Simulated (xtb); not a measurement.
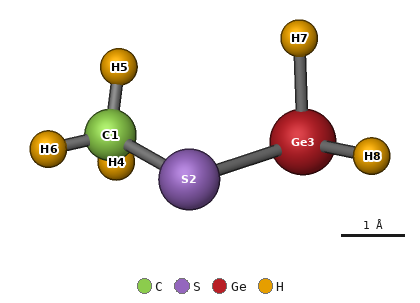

*The input geometry (ball-and-stick view, seen at a tilt; atoms are numbered from 1 in the order of the input). Sticks mark near contacts.*

**CH5GeS (charge −1): geometry relaxation (part 1 of 3)**

The run: geometry relaxation of CH5GeS, charge −1, SMILES C[S][GeH2-]. Method and program: GFN2-xTB (xtb 6.7.1).

The geometry comes from this level: GFN2-xTB.

**Input file (input.xyz)**
```
8
CH5GeS
C     -0.65717     1.12304    -0.35642
S     -0.74855    -0.07559     1.00140
Ge     0.52229    -1.70787    -0.14785
H     -1.02710     0.67785    -1.28065
H      0.37694     1.43444    -0.49776
H     -1.26819     1.98644    -0.09893
H      1.99963    -0.89622     0.12075
H      0.80215    -2.54210     1.25945
```

Hardware: 1 thread of Intel Xeon (Sapphire Rapids), 256 GiB of memory available, shared host.

Launched with:
```bash
xtb input.xyz --gfn 2 -c -1 --ohess vtight -P 1 > run.log
```

**Log**
```
* xtb version 6.7.1
   ID    Z sym.   atoms
    1    6 C      1
    2   16 S      2
    3   32 Ge     3
    4    1 H      4-8

           -------------------------------------------------
          |                Calculation Setup                |
           -------------------------------------------------

          program call               : xtb input.xyz --gfn 2 -c -1 --ohess vtight -P 1
          coordinate file            : input.xyz
          omp threads                :                     1

           -------------------------------------------------
          |                 G F N 2 - x T B                 |
           -------------------------------------------------

      * Hamiltonian:
        H0-scaling (s, p, d)           1.850000    2.230000    2.230000
        zeta-weighting                 0.500000
      * Dispersion:
        s8                             2.700000
        a1                             0.520000
        a2                             5.000000
        s9                             5.000000
      * Repulsion:
        kExp                           1.500000    1.000000
        rExp                           1.000000
      * Coulomb:
        alpha                          2.000000
        third order                    shell-resolved
        anisotropic                    true
        a3                             3.000000
        a5                             4.000000
        cn-shift                       1.200000
        cn-exp                         4.000000
        max-rad                        5.000000

          ...................................................
          :                      SETUP                      :
          :.................................................:
          :  # basis functions                  29          :
          :  # atomic orbitals                  27          :
          :  # shells                           13          :
          :  # electrons                        20          :
          :  max. iterations                   250          :
          :  Hamiltonian                  GFN2-xTB          :
          :  restarted?                      false          :
          :  GBSA solvation                  false          :
          :  PC potential                    false          :
          :  electronic temp.          300.0000000     K    :
          :  accuracy                    1.0000000          :
          :  -> integral cutoff          0.2500000E+02      :
          :  -> integral neglect         0.1000000E-07      :
          :  -> SCF convergence          0.1000000E-05 Eh   :
          :  -> wf. convergence          0.1000000E-03 e    :
          :  Broyden damping             0.4000000          :
          :  net charge                         -1          :
          :  unpaired electrons                  0          :
          ...................................................

 iter      E             dE          RMSdq      gap      omega  full diag
   1    -10.0532986 -0.100533E+02  0.940E+00    4.69       0.0  T
   2    -10.1510197 -0.977211E-01  0.720E+00    4.35       1.0  T
   3    -10.1560364 -0.501672E-02  0.354E+00    4.32       1.0  T
   4    -10.1573317 -0.129530E-02  0.885E-01    4.09       1.0  T
   5    -10.1569956  0.336149E-03  0.707E-01    4.16       1.0  T
   6    -10.1575825 -0.586906E-03  0.162E-01    4.15       1.0  T
   7    -10.1575854 -0.293029E-05  0.683E-02    4.15       1.0  T
   8    -10.1575862 -0.827846E-06  0.285E-02    4.15       1.2  T
   9    -10.1575863 -0.101654E-06  0.737E-03    4.15       4.8  T
  10    -10.1575863 -0.434289E-08  0.185E-03    4.15      19.1  T
  11    -10.1575863 -0.509889E-09  0.343E-04    4.15     103.1  T
  12    -10.1575863 -0.431974E-10  0.602E-05    4.15     587.0  T

   *** convergence criteria satisfied after 12 iterations ***

         #    Occupation            Energy/Eh            Energy/eV
      -------------------------------------------------------------
         1        2.0000           -0.4996132             -13.5952
       ...           ...                  ...                  ...
         4        2.0000           -0.3387594              -9.2181
         5        2.0000           -0.3364113              -9.1542
         6        2.0000           -0.2851497              -7.7593
         7        2.0000           -0.2021697              -5.5013
         8        2.0000           -0.1948997              -5.3035
         9        2.0000           -0.1691683              -4.6033
        10        2.0000           -0.1530565              -4.1649 (HOMO)
        11                         -0.0004349              -0.0118 (LUMO)
        12                          0.0382047               1.0396
        13                          0.0469106               1.2765
        14                          0.1555636               4.2331
        15                          0.1821213               4.9558
       ...                                ...                  ...
        27                          0.9981331              27.1606
      -------------------------------------------------------------
                  HL-Gap            0.1526215 Eh            4.1530 eV
             Fermi-level           -0.0767457 Eh           -2.0884 eV

 SCC (total)                   0 d,  0 h,  0 min,  0.005 sec
 SCC setup                      ...        0 min,  0.000 sec (  1.632%)
 Dispersion                     ...        0 min,  0.000 sec (  0.715%)
 classical contributions        ...        0 min,  0.000 sec (  0.333%)
 integral evaluation            ...        0 min,  0.001 sec ( 16.655%)
 iterations                     ...        0 min,  0.003 sec ( 53.491%)
 molecular gradient             ...        0 min,  0.001 sec ( 25.328%)
 printout                       ...        0 min,  0.000 sec (  1.644%)

         :::::::::::::::::::::::::::::::::::::::::::::::::::::
         ::                     SUMMARY                     ::
         :::::::::::::::::::::::::::::::::::::::::::::::::::::
         :: total energy             -10.095086380398 Eh    ::
         :: gradient norm              0.000582189387 Eh/a0 ::
         :: HOMO-LUMO gap              4.153043144032 eV    ::
         ::.................................................::
         :: SCC energy               -10.157585456907 Eh    ::
         :: -> isotropic ES            0.116129564548 Eh    ::
         :: -> anisotropic ES         -0.001583871961 Eh    ::
         :: -> anisotropic XC          0.006182698569 Eh    ::
         :: -> dispersion             -0.007029174485 Eh    ::
         :: repulsion energy           0.062499076509 Eh    ::
         :: add. restraining           0.000000000000 Eh    ::
         :: total charge              -1.000000000000 e     ::
         :::::::::::::::::::::::::::::::::::::::::::::::::::::

      -----------------------------------------------------------
     |                   =====================                   |
     |                        A N C O P T                        |
     |                   =====================                   |
     |               Approximate Normal Coordinate               |
     |                Rational Function Optimizer                |
      -----------------------------------------------------------
      -----------------------------------------------------------
     |                   =====================                   |
     |                        A N C O P T                        |
     |                   =====================                   |
     |               Approximate Normal Coordinate               |
     |                Rational Function Optimizer                |
      -----------------------------------------------------------

          ...................................................
          :                      SETUP                      :
          :.................................................:
          :   optimization level         verytight          :
          :   max. optcycles                   200          :
          :   ANC micro-cycles                  20          :
          :   degrees of freedom                18          :
          :.................................................:
          :   RF solver                   davidson          :
          :   write xtbopt.log                true          :
          :   linear?                        false          :
          :   energy convergence         0.1000000E-06 Eh   :
          :   grad. convergence          0.2000000E-03 Eh/α :
          :   maxmium RF displ.          1.0000000          :
          :   Hlow (freq-cutoff)         0.1000000E-01      :
          :   Hmax (freq-cutoff)         5.0000000          :
          :   S6 in model hess.         20.0000000          :
          ...................................................

generating ANC from exact Hessian ...
Using Lindh-Hessian (1995)
 Shifting diagonal of input Hessian by    9.3935649962205176E-003
 Lowest  eigenvalues of input Hessian
    0.000000    0.000000    0.000000    0.000000    0.000000    0.000000
    0.010000    0.010081    0.010399    0.011106    0.011518    0.012711
    0.052378    0.072625    0.106317    0.126989    0.127546    0.131891
 Highest eigenvalues
    0.175072    0.216945    0.415372    1.040505    1.091500    1.097433

........................................................................
.............................. CYCLE    1 ..............................
........................................................................

 iter      E             dE          RMSdq      gap      omega  full diag
   1    -10.1575863 -0.101576E+02  0.175E-05    4.15       0.0  T
   2    -10.1575863 -0.479616E-13  0.960E-06    4.15    3682.6  T
   3    -10.1575863 -0.142109E-13  0.381E-06    4.15    9271.1  T
     SCC iter.                  ...        0 min,  0.001 sec
     gradient                   ...        0 min,  0.001 sec
 * total energy  :   -10.0950864 Eh     change       -0.1012523E-11 Eh
   gradient norm :     0.0005796 Eh/α   predicted     0.0000000E+00 (-100.00%)
   displ. norm   :     0.0481604 α      lambda       -0.1356283E-04
   maximum displ.:     0.0445086 α      in ANC's #6, #3, #2, ...

........................................................................
.............................. CYCLE    2 ..............................
........................................................................

 iter      E             dE          RMSdq      gap      omega  full diag
   1    -10.1576213 -0.101576E+02  0.198E-01    4.14       0.0  T
   2    -10.1576216 -0.243122E-06  0.123E-01    4.14       1.0  T
   3    -10.1576209  0.662986E-06  0.189E-02    4.14       1.9  T
   4    -10.1576217 -0.781547E-06  0.373E-03    4.14       9.5  T
   5    -10.1576217 -0.377909E-08  0.864E-04    4.14      40.9  T
   6    -10.1576217 -0.588651E-09  0.409E-04    4.14      86.5  T
     SCC iter.                  ...        0 min,  0.001 sec
     gradient                   ...        0 min,  0.001 sec
 * total energy  :   -10.0950566 Eh     change        0.2975828E-04 Eh
   gradient norm :     0.0024741 Eh/α   predicted    -0.6789197E-05 (-122.81%)
   displ. norm   :     0.0239672 α      lambda       -0.4397982E-04
   maximum displ.:     0.0221309 α      in ANC's #6, #4, #1, ...

........................................................................
.............................. CYCLE    3 ..............................
........................................................................

 iter      E             dE          RMSdq      gap      omega  full diag
   1    -10.1576280 -0.101576E+02  0.951E-02    4.15       0.0  T
   2    -10.1576281 -0.548698E-07  0.581E-02    4.15       1.0  T
   3    -10.1576280  0.953338E-07  0.778E-03    4.15       4.5  T
   4    -10.1576281 -0.119646E-06  0.173E-03    4.15      20.5  T
   5    -10.1576281 -0.528281E-09  0.652E-04    4.15      54.2  T
   6    -10.1576281 -0.270958E-09  0.324E-04    4.15     109.0  T
     SCC iter.                  ...        0 min,  0.001 sec
     gradient                   ...        0 min,  0.001 sec
 * total energy  :   -10.0950857 Eh     change       -0.2907272E-04 Eh
   gradient norm :     0.0008183 Eh/α   predicted    -0.2200281E-04 ( -24.32%)
   displ. norm   :     0.0392617 α      lambda       -0.1289111E-04
   maximum displ.:     0.0313874 α      in ANC's #5, #6, #2, ...

........................................................................
.............................. CYCLE    4 ..............................
........................................................................

 iter      E             dE          RMSdq      gap      omega  full diag
   1    -10.1576210 -0.101576E+02  0.164E-01    4.15       0.0  T
   2    -10.1576212 -0.172396E-06  0.102E-01    4.15       1.0  T
   3    -10.1576210  0.169521E-06  0.101E-02    4.15       3.5  T
   4    -10.1576212 -0.209428E-06  0.550E-03    4.15       6.4  T
   5    -10.1576212 -0.225715E-07  0.791E-04    4.15      44.7  T
   6    -10.1576212 -0.351532E-09  0.370E-04    4.15      95.6  T
     SCC iter.                  ...        0 min,  0.001 sec
     gradient                   ...        0 min,  0.001 sec
 * total energy  :   -10.0950807 Eh     change        0.5020740E-05 Eh
   gradient norm :     0.0011674 Eh/α   predicted    -0.6450478E-05 (-228.48%)
   displ. norm   :     0.0294783 α      lambda       -0.1581452E-04
   maximum displ.:     0.0228212 α      in ANC's #4, #5, #2, ...

........................................................................
.............................. CYCLE    5 ..............................
........................................................................

 iter      E             dE          RMSdq      gap      omega  full diag
   1    -10.1575873 -0.101576E+02  0.131E-01    4.15       0.0  T
   2    -10.1575874 -0.112672E-06  0.810E-02    4.15       1.0  T
   3    -10.1575873  0.452183E-07  0.604E-03    4.15       5.9  T
   4    -10.1575874 -0.580830E-07  0.516E-03    4.15       6.9  T
   5    -10.1575874 -0.218032E-07  0.604E-04    4.15      58.5  T
   6    -10.1575874 -0.135225E-09  0.336E-04    4.15     105.2  T
     SCC iter.                  ...        0 min,  0.001 sec
     gradient                   ...        0 min,  0.001 sec
 * total energy  :   -10.0950898 Eh     change       -0.9130068E-05 Eh
   gradient norm :     0.0006869 Eh/α   predicted    -0.7908943E-05 ( -13.37%)
   displ. norm   :     0.0148639 α      lambda       -0.4438964E-05
   maximum displ.:     0.0115859 α      in ANC's #6, #5, #3, ...

........................................................................
.............................. CYCLE    6 ..............................
........................................................................
```

The xtb run behind this (8 atoms in its input) took 0.24 s on one thread of Intel Xeon Platinum 8488C (Sapphire Rapids). The machine was shared with other jobs, which can slow a run.
